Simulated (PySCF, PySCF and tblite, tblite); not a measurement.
# C₅H₁₃BO: a scan of pyramidal angle

Aim: follow energy and NMR parameters of C₅H₁₃BO (`[BH3-][O+]1CC[C@H](C)C1`) along pyramidal angle.

Programs: PySCF 2.14.0 with density-fitted response routines of our own, and tblite 0.8.0. All values are computed, except where a source is named. Atoms count from 0 throughout.

## 1. The molecule as given

20 atoms, charge 0, multiplicity 1; geometry from: force field or distance geometry start.

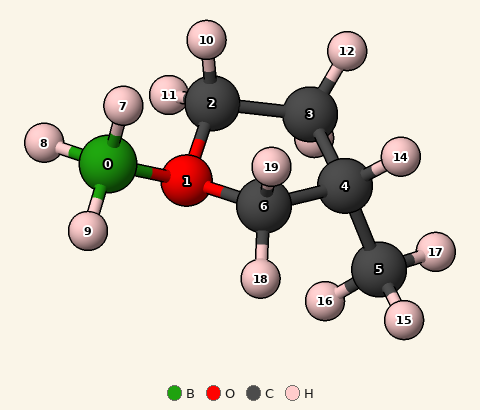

The starting geometry (boron green, oxygen red, carbon dark grey, hydrogen pink), atoms numbered.

## 2. GFN2-xTB relaxation, start minimum

Job settings and geometry (Å):

```
{"job": {"xc": "GFN2-xTB", "basis": "xTB", "kind": "relax"}, "charge": 0, "multiplicity": 1}
B     -2.337900    -0.294800     0.777400
O     -0.955500    -0.480900     0.251700
C     -0.850200    -0.156200    -1.110100
C      0.600400     0.177900    -1.397400
C      1.166500     0.518600    -0.011600
C      2.310600    -0.416200     0.379900
C     -0.034300     0.381500     0.909300
H     -2.717600     0.838700     0.642000
H     -3.089100    -1.026100     0.204900
H     -2.393600    -0.571400     1.942000
H     -1.476100     0.738900    -1.394300
H     -1.185300    -1.019100    -1.735200
H      0.684600     1.031300    -2.079200
H      1.110200    -0.713400    -1.843600
H      1.535400     1.578500    -0.007700
H      2.697600    -0.133400     1.398300
H      1.972300    -1.468700     0.415300
H      3.147800    -0.332500    -0.346500
H      0.257300    -0.045000     1.904900
H     -0.448100     1.402900     1.097000
```

Launch:

```bash
OMP_NUM_THREADS=1 python ens_run.py task.json out
```

This one command runs the whole study; its stages follow in the order run.

Log:

```text
step      E/eV     max force
  0    -615.81156    2.428
  1    -616.02490    1.360
  2    -616.10429    0.543
  3    -616.13247    0.274
  4    -616.14622    0.228
  5    -616.15428    0.187
  6    -616.15944    0.155
  7    -616.16188    0.152
  8    -616.16352    0.129
  9    -616.16500    0.096
 10    -616.16603    0.069
 11    -616.16654    0.047
 12    -616.16691    0.042
 13    -616.16745    0.056
 14    -616.16827    0.085
 15    -616.16930    0.084
 16    -616.17026    0.073
 17    -616.17103    0.066
 18    -616.17164    0.061
 19    -616.17215    0.048
 20    -616.17259    0.070
 21    -616.17300    0.069
 22    -616.17344    0.059
 23    -616.17399    0.062
 24    -616.17469    0.067
 25    -616.17548    0.074
 26    -616.17626    0.063
 27    -616.17694    0.053
 28    -616.17753    0.054
 29    -616.17822    0.066
 30    -616.17909    0.088
 31    -616.18001    0.071
 32    -616.18074    0.061
 33    -616.18123    0.039
 34    -616.18160    0.051
 35    -616.18199    0.051
 36    -616.18230    0.046
 37    -616.18249    0.028
 38    -616.18261    0.022
 39    -616.18273    0.022
 40    -616.18285    0.028
 41    -616.18293    0.023
 42    -616.18297    0.015
 43    -616.18300    0.011
 44    -616.18303    0.010
 45    -616.18305    0.010
 46    -616.18306    0.011
 47    -616.18308    0.010
 48    -616.18310    0.009
 49    -616.18312    0.009
 50    -616.18313    0.009
 51    -616.18314    0.008
 52    -616.18315    0.008
 53    -616.18318    0.010
 54    -616.18319    0.010
 55    -616.18320    0.005
 56    -616.18321    0.006
 57    -616.18321    0.005
 58    -616.18321    0.003
 59    -616.18322    0.003
 60    -616.18322    0.004
 61    -616.18322    0.004
 62    -616.18322    0.004
 63    -616.18323    0.004
 64    -616.18323    0.004
 65    -616.18323    0.004
 66    -616.18324    0.004
 67    -616.18324    0.003
 68    -616.18324    0.002
```

Relaxing gained 0.372 eV and moved the atoms by 0.12 Å on average (rms).

## 3. Relaxed scan, pyramidal angle

Job settings and geometry (Å):

```
{"job": {"xc": "GFN2-xTB", "basis": "xTB", "coordinate": [["t", [6, 0, 2, 1], 0.3333333333333333], ["t", [0, 2, 6, 1], 0.3333333333333333], ["t", [2, 6, 0, 1], 0.3333333333333333]], "kind": "drive"}, "charge": 0, "multiplicity": 1}
B     -2.432411    -0.381850     0.843430
O     -0.923154    -0.396027     0.223156
C     -0.854854    -0.053165    -1.151737
C      0.635606     0.168367    -1.419469
C      1.213828     0.540893    -0.037149
C      2.299371    -0.434197     0.406286
C     -0.017724     0.476935     0.879990
H     -2.837374     0.735668     0.717531
H     -3.020946    -1.177004     0.187879
H     -2.281182    -0.708162     1.974351
H     -1.435441     0.859900    -1.334800
H     -1.292853    -0.871918    -1.722298
H      0.794359     0.950105    -2.159404
H      1.099588    -0.747195    -1.785249
H      1.625456     1.552561    -0.043556
H      2.686682    -0.153603     1.383056
H      1.897963    -1.443102     0.469560
H      3.124988    -0.430762    -0.301824
H      0.192342     0.058456     1.864180
H     -0.479392     1.464778     1.003030
```

Log:

```text
point  coordinate     E/eV
  0     32.400     -616.18320
  1     39.200     -616.11917
```

## 4. Relaxed scan, pyramidal angle

job is that of step 3.

Log:

```text
point  coordinate     E/eV
  0     23.900     -616.13560
  1     12.400     -616.02899
  2      0.300     -615.96111
  3    -11.900     -615.97373
  4    -23.800     -616.10221
  5    -32.200     -616.14384
  6    -38.800     -616.06579
```

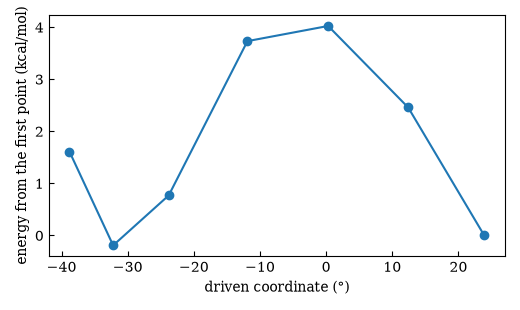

Energy along the scan.

## 5. Shieldings, coordinate held at -38.8: PBE0/pcSseg-1

Job settings and geometry (Å):

```
{"job": {"kind": "nmr", "xc": "PBE0", "basis": "pcSseg-1", "every": 1, "grid": 0, "pop": false}, "charge": 0, "multiplicity": 1}
B     -1.966859    -0.772101     0.716836
O     -1.289785     0.708440     0.247730
C     -1.005251     0.636212    -1.155608
C      0.333772    -0.064491    -1.308290
C      1.109965     0.465498    -0.099798
C      2.100598    -0.538951     0.471791
C     -0.007679     0.827060     0.894691
H     -2.973016    -0.832220     0.090393
H     -1.187892    -1.630671     0.463221
H     -2.151147    -0.624468     1.880240
H     -0.942427     1.667058    -1.532996
H     -1.831268     0.123049    -1.643254
H      0.810792     0.172168    -2.257070
H      0.205508    -1.143066    -1.233828
H      1.649734     1.374409    -0.384998
H      2.606847    -0.122723     1.339583
H      1.586029    -1.447731     0.773612
H      2.850290    -0.792240    -0.274190
H     -0.008695     0.169680     1.762223
H      0.088497     1.864025     1.238717
```

Log:

```text
final grid: 15664 points
cycle   1  E = -297.8872078289  dE =  7.085e-01  |g| = 4.387e-01  |ddm| = 3.702e+00
cycle   2  E = -297.8922686767  dE = -5.061e-03  |g| = 4.501e-01  |ddm| = 8.011e-01
cycle   3  E = -297.9375693701  dE = -4.530e-02  |g| = 8.714e-02  |ddm| = 3.924e-01
cycle   4  E = -297.9387416086  dE = -1.172e-03  |g| = 3.332e-02  |ddm| = 6.464e-02
cycle   5  E = -297.9389506139  dE = -2.090e-04  |g| = 7.174e-03  |ddm| = 2.680e-02
cycle   6  E = -297.9389611134  dE = -1.050e-05  |g| = 2.011e-03  |ddm| = 8.154e-03
cycle   7  E = -297.9389621809  dE = -1.068e-06  |g| = 3.063e-04  |ddm| = 2.090e-03
cycle   8  E = -297.9389622019  dE = -2.098e-08  |g| = 9.404e-05  |ddm| = 3.765e-04
cycle   9  E = -297.9389622041  dE = -2.186e-09  |g| = 2.062e-05  |ddm| = 9.996e-05
cycle  10  E = -297.9389622042  dE = -1.033e-10  |g| = 5.172e-06  |ddm| = 2.723e-05
converged SCF energy = -297.9389622042

GIAO shielding tensors (ppm)
atom      isotropic    diamagn.    paramagn.     s11        s22        s33       span
  0 B       94.317     191.187     -96.870     53.362     77.708    151.882     98.521
  1 O      282.560     397.375    -114.815    179.676    329.256    338.748    159.072
  2 C      106.380     247.700    -141.320     55.814     98.097    165.231    109.417
  3 C      151.103     250.345     -99.242    124.751    151.017    177.541     52.790
  4 C      150.113     251.395    -101.282    124.501    160.846    164.992     40.492
  5 C      165.711     245.810     -80.099    150.378    161.581    185.174     34.796
  6 C      101.041     247.909    -146.868     52.496     88.850    161.777    109.281
  7 H       28.517      30.837      -2.319     25.374     25.830     34.347      8.973
  8 H       28.351      32.371      -4.019     23.591     25.776     35.686     12.095
  9 H       28.378      30.909      -2.532     24.899     26.185     34.049      9.150
 10 H       27.830      30.144      -2.313     22.547     26.509     34.435     11.889
 11 H       27.181      30.068      -2.887     22.822     26.191     32.529      9.707
 12 H       29.913      31.113      -1.199     25.963     27.204     36.574     10.611
 13 H       29.152      31.889      -2.737     26.187     27.665     33.603      7.416
 14 H       29.378      32.579      -3.201     25.791     26.877     35.466      9.675
 15 H       30.412      28.864       1.548     25.818     27.702     37.715     11.898
 16 H       30.443      29.922       0.521     26.188     29.573     35.568      9.379
 17 H       30.346      28.724       1.622     25.620     27.928     37.490     11.870
 18 H       27.642      31.872      -4.231     23.057     28.758     31.111      8.054
 19 H       27.399      30.613      -3.214     22.610     27.079     32.508      9.898
```

Wall time 25 s (1 thread of Intel Xeon Platinum 8259CL at 2.50GHz, shared host); peak memory 0.81 GiB.

Key values: HOMO -7.91 eV, LUMO 0.91 eV; dipole 4.97 D.

The input is unsound on purpose (integration grid far too coarse), so these values are not to be used.

## 6. Shieldings, coordinate held at 0.3: PBE0/pcSseg-1

Job settings and geometry (Å):

```
{"job": {"kind": "nmr", "xc": "PBE0", "basis": "pcSseg-1", "every": 1, "grid": 0, "pop": false}, "charge": 0, "multiplicity": 1}
B     -2.366128    -0.622321     0.863999
O     -1.094244     0.106997     0.156805
C     -0.895169     0.261453    -1.228555
C      0.609166     0.057218    -1.415205
C      1.216404     0.537348    -0.081362
C      2.224623    -0.457173     0.482259
C     -0.012666     0.700250     0.838737
H     -3.195840     0.219116     1.007943
H     -2.676538    -1.473608     0.095451
H     -1.926182    -1.037619     1.886395
H     -1.200741     1.270312    -1.545354
H     -1.509688    -0.476693    -1.743002
H      0.991391     0.608506    -2.271769
H      0.824555    -1.001327    -1.560114
H      1.708713     1.503845    -0.214248
H      2.631862    -0.093456     1.422814
H      1.747670    -1.418396     0.659236
H      3.047705    -0.598825    -0.214598
H      0.098864     0.186869     1.794545
H     -0.225973     1.762075     1.029057
```

Log:

```text
final grid: 15664 points
cycle   1  E = -297.8879156193  dE =  7.407e-01  |g| = 4.473e-01  |ddm| = 3.703e+00
cycle   2  E = -297.8877836426  dE =  1.320e-04  |g| = 4.894e-01  |ddm| = 8.175e-01
cycle   3  E = -297.9400711619  dE = -5.229e-02  |g| = 8.723e-02  |ddm| = 4.161e-01
cycle   4  E = -297.9412959762  dE = -1.225e-03  |g| = 2.920e-02  |ddm| = 6.474e-02
cycle   5  E = -297.9414619641  dE = -1.660e-04  |g| = 6.623e-03  |ddm| = 2.301e-02
cycle   6  E = -297.9414717926  dE = -9.829e-06  |g| = 1.675e-03  |ddm| = 7.254e-03
cycle   7  E = -297.9414725465  dE = -7.538e-07  |g| = 2.766e-04  |ddm| = 1.816e-03
cycle   8  E = -297.9414725633  dE = -1.687e-08  |g| = 9.240e-05  |ddm| = 3.053e-04
cycle   9  E = -297.9414725654  dE = -2.053e-09  |g| = 1.647e-05  |ddm| = 9.045e-05
cycle  10  E = -297.9414725654  dE = -6.469e-11  |g| = 4.134e-06  |ddm| = 2.241e-05
converged SCF energy = -297.9414725654

GIAO shielding tensors (ppm)
atom      isotropic    diamagn.    paramagn.     s11        s22        s33       span
  0 B      102.443     187.405     -84.963     71.585     79.404    156.339     84.754
  1 O      295.984     404.598    -108.614    186.378    344.123    357.452    171.073
  2 C      109.959     246.167    -136.208     61.005     98.832    170.041    109.036
  3 C      150.357     250.606    -100.249    123.835    153.679    173.556     49.721
  4 C      151.129     251.592    -100.463    124.445    162.918    166.024     41.579
  5 C      162.810     246.548     -83.739    149.386    155.781    183.261     33.875
  6 C      104.506     246.778    -142.271     59.321     97.210    156.989     97.668
  7 H       28.404      29.876      -1.472     25.067     25.825     34.319      9.252
  8 H       28.560      30.658      -2.098     25.010     25.822     34.849      9.839
  9 H       28.669      30.723      -2.054     25.214     25.824     34.969      9.756
 10 H       27.906      29.964      -2.058     22.657     26.939     34.122     11.464
 11 H       27.337      29.845      -2.508     22.794     26.728     32.488      9.694
 12 H       29.652      30.647      -0.996     25.558     27.016     36.381     10.822
 13 H       30.065      32.075      -2.010     25.636     29.264     35.295      9.659
 14 H       29.407      32.347      -2.940     25.792     26.858     35.570      9.777
 15 H       30.449      29.165       1.284     25.866     27.682     37.801     11.935
 16 H       30.596      30.582       0.014     26.594     29.672     35.522      8.928
 17 H       30.483      28.896       1.586     25.725     28.112     37.611     11.886
 18 H       27.899      31.752      -3.852     23.419     28.544     31.735      8.316
 19 H       27.633      30.883      -3.250     22.732     27.365     32.801     10.068
```

Run time: 15 s. Hardware: 1 thread of Intel Xeon Platinum 8259CL at 2.50GHz, shared host; peak memory 0.86 GiB.

In short: HOMO -7.33 eV, LUMO 0.80 eV; dipole 5.82 D.

The input is unsound on purpose (integration grid far too coarse), so these values are not to be used.

## 7. Shieldings, coordinate held at 39.2: PBE0/pcSseg-1

Job settings and geometry (Å):

```
{"job": {"kind": "nmr", "xc": "PBE0", "basis": "pcSseg-1", "every": 1, "grid": 0, "pop": false}, "charge": 0, "multiplicity": 1}
B     -2.418771    -0.341413     0.826360
O     -0.872818    -0.522977     0.238800
C     -0.847519    -0.100274    -1.123895
C      0.628131     0.182878    -1.416307
C      1.208523     0.538341    -0.031431
C      2.309411    -0.426538     0.397001
C     -0.026015     0.432969     0.875879
H     -2.716156     0.800103     0.647681
H     -3.060713    -1.106124     0.186177
H     -2.326571    -0.636099     1.971428
H     -1.456819     0.801581    -1.241180
H     -1.273894    -0.897992    -1.732340
H      0.740353     0.991855    -2.135349
H      1.120065    -0.702823    -1.817372
H      1.601566     1.557207    -0.016179
H      2.697427    -0.148454     1.374411
H      1.922273    -1.441307     0.455462
H      3.131314    -0.406859    -0.315314
H      0.199176     0.068001     1.877866
H     -0.546171     1.392817     0.953511
```

Log:

```text
final grid: 15664 points
cycle   1  E = -297.8893773964  dE =  7.287e-01  |g| = 4.338e-01  |ddm| = 3.722e+00
cycle   2  E = -297.8944983384  dE = -5.121e-03  |g| = 4.464e-01  |ddm| = 7.761e-01
cycle   3  E = -297.9389146305  dE = -4.442e-02  |g| = 9.538e-02  |ddm| = 3.830e-01
cycle   4  E = -297.9403981862  dE = -1.484e-03  |g| = 3.114e-02  |ddm| = 7.095e-02
cycle   5  E = -297.9405827792  dE = -1.846e-04  |g| = 6.773e-03  |ddm| = 2.308e-02
cycle   6  E = -297.9405924877  dE = -9.708e-06  |g| = 1.989e-03  |ddm| = 7.334e-03
cycle   7  E = -297.9405935211  dE = -1.033e-06  |g| = 2.712e-04  |ddm| = 2.009e-03
cycle   8  E = -297.9405935371  dE = -1.597e-08  |g| = 9.842e-05  |ddm| = 2.967e-04
cycle   9  E = -297.9405935393  dE = -2.269e-09  |g| = 1.781e-05  |ddm| = 8.988e-05
cycle  10  E = -297.9405935394  dE = -7.617e-11  |g| = 3.944e-06  |ddm| = 2.244e-05
converged SCF energy = -297.9405935394

GIAO shielding tensors (ppm)
atom      isotropic    diamagn.    paramagn.     s11        s22        s33       span
  0 B       98.701     187.703     -89.002     65.652     76.194    154.257     88.606
  1 O      276.422     398.938    -122.515    204.815    300.685    323.767    118.952
  2 C      105.369     247.746    -142.378     55.399     91.264    169.443    114.044
  3 C      150.985     250.541     -99.556    124.014    154.281    174.660     50.646
  4 C      151.216     249.927     -98.711    127.551    161.263    164.834     37.283
  5 C      162.533     246.642     -84.109    141.986    160.678    184.937     42.951
  6 C       99.216     249.219    -150.003     56.675     88.604    152.369     95.693
  7 H       28.987      30.695      -1.708     24.859     26.677     35.425     10.566
  8 H       28.417      29.962      -1.544     24.750     25.969     34.533      9.783
  9 H       28.439      30.086      -1.648     24.766     25.925     34.626      9.860
 10 H       28.103      31.123      -3.020     22.704     28.737     32.869     10.165
 11 H       27.191      30.013      -2.822     22.671     26.411     32.492      9.821
 12 H       29.543      30.612      -1.068     25.536     26.945     36.149     10.612
 13 H       30.179      31.607      -1.429     25.632     29.145     35.760     10.128
 14 H       29.433      32.077      -2.644     25.312     27.367     35.620     10.309
 15 H       30.561      29.134       1.427     25.897     27.754     38.032     12.135
 16 H       30.546      30.431       0.115     26.421     29.858     35.358      8.936
 17 H       30.633      28.839       1.794     25.911     28.315     37.674     11.763
 18 H       27.730      31.949      -4.219     23.309     27.859     32.022      8.714
 19 H       27.988      32.148      -4.160     23.001     28.750     32.212      9.211
```

Wall time 15 s (1 thread of Intel Xeon Platinum 8259CL at 2.50GHz, shared host); peak memory 0.92 GiB.

This run: HOMO -7.91 eV, LUMO 0.89 eV; dipole 5.35 D.

The input is unsound on purpose (integration grid far too coarse), so these values are not to be used.

## 8. Shieldings, coordinate held at -23.8: PBE0/pcSseg-1

Job settings and geometry (Å):

```
{"job": {"kind": "nmr", "xc": "PBE0", "basis": "pcSseg-1", "every": 1, "grid": 0, "pop": false}, "charge": 0, "multiplicity": 1}
B     -2.123658    -0.760901     0.803173
O     -1.203594     0.458666     0.221339
C     -0.976810     0.561083    -1.172958
C      0.433856     0.014159    -1.369174
C      1.164994     0.492716    -0.102855
C      2.141781    -0.545541     0.434040
C      0.010039     0.788054     0.882022
H     -3.108308    -0.706814     0.143508
H     -1.507234    -1.773398     0.663441
H     -2.294312    -0.458552     1.937832
H     -1.033597     1.619784    -1.461576
H     -1.748214    -0.005727    -1.690027
H      0.898843     0.371165    -2.285558
H      0.402690    -1.075555    -1.387963
H      1.710191     1.417133    -0.314772
H      2.656842    -0.166641     1.313730
H      1.613316    -1.456096     0.706142
H      2.886632    -0.787327    -0.320960
H      0.072737     0.186961     1.788336
H     -0.020547     1.849532     1.156067
```

Log:

```text
final grid: 15664 points
cycle   1  E = -297.8893010927  dE =  7.334e-01  |g| = 4.481e-01  |ddm| = 3.696e+00
cycle   2  E = -297.8911664318  dE = -1.865e-03  |g| = 4.787e-01  |ddm| = 8.122e-01
cycle   3  E = -297.9419613181  dE = -5.079e-02  |g| = 8.602e-02  |ddm| = 4.120e-01
cycle   4  E = -297.9431265490  dE = -1.165e-03  |g| = 3.045e-02  |ddm| = 6.352e-02
cycle   5  E = -297.9433030081  dE = -1.765e-04  |g| = 6.934e-03  |ddm| = 2.437e-02
cycle   6  E = -297.9433131796  dE = -1.017e-05  |g| = 1.833e-03  |ddm| = 7.715e-03
cycle   7  E = -297.9433140771  dE = -8.975e-07  |g| = 2.940e-04  |ddm| = 1.953e-03
cycle   8  E = -297.9433140962  dE = -1.903e-08  |g| = 9.151e-05  |ddm| = 3.434e-04
cycle   9  E = -297.9433140982  dE = -2.036e-09  |g| = 1.932e-05  |ddm| = 9.478e-05
cycle  10  E = -297.9433140983  dE = -8.936e-11  |g| = 4.748e-06  |ddm| = 2.529e-05
converged SCF energy = -297.9433140983

GIAO shielding tensors (ppm)
atom      isotropic    diamagn.    paramagn.     s11        s22        s33       span
  0 B      100.713     189.830     -89.117     65.805     82.039    154.295     88.489
  1 O      289.333     400.133    -110.800    185.593    332.074    350.331    164.738
  2 C      108.294     247.391    -139.097     59.355     99.120    166.405    107.050
  3 C      150.039     250.542    -100.503    122.472    152.024    175.620     53.148
  4 C      149.693     252.174    -102.481    122.306    162.147    164.625     42.319
  5 C      163.885     246.234     -82.348    151.091    156.585    183.980     32.889
  6 C      103.979     247.085    -143.106     58.026     95.240    158.672    100.646
  7 H       28.664      30.639      -1.975     25.477     25.845     34.671      9.194
  8 H       28.499      31.685      -3.186     24.505     25.803     35.189     10.683
  9 H       28.576      30.613      -2.037     25.261     25.945     34.523      9.263
 10 H       27.860      30.131      -2.270     22.661     26.551     34.370     11.709
 11 H       27.317      30.015      -2.698     22.862     26.535     32.552      9.689
 12 H       29.783      30.981      -1.198     25.717     27.136     36.497     10.780
 13 H       29.745      32.184      -2.439     26.050     28.774     34.411      8.361
 14 H       29.425      32.590      -3.165     25.855     26.927     35.493      9.638
 15 H       30.382      29.035       1.348     25.892     27.581     37.675     11.783
 16 H       30.492      30.267       0.225     26.329     29.688     35.457      9.128
 17 H       30.392      28.909       1.483     25.606     28.045     37.526     11.921
 18 H       27.864      31.695      -3.831     23.291     28.736     31.564      8.273
 19 H       27.515      30.693      -3.178     22.612     27.135     32.797     10.185
```

It took 14 s on 1 thread of Intel Xeon Platinum 8259CL at 2.50GHz, shared host; peak memory 0.92 GiB.

Key values: HOMO -7.51 eV, LUMO 0.85 eV; dipole 5.49 D.

The input is unsound on purpose (integration grid far too coarse), so these values are not to be used.

(Part 1 of 4 ends here.)
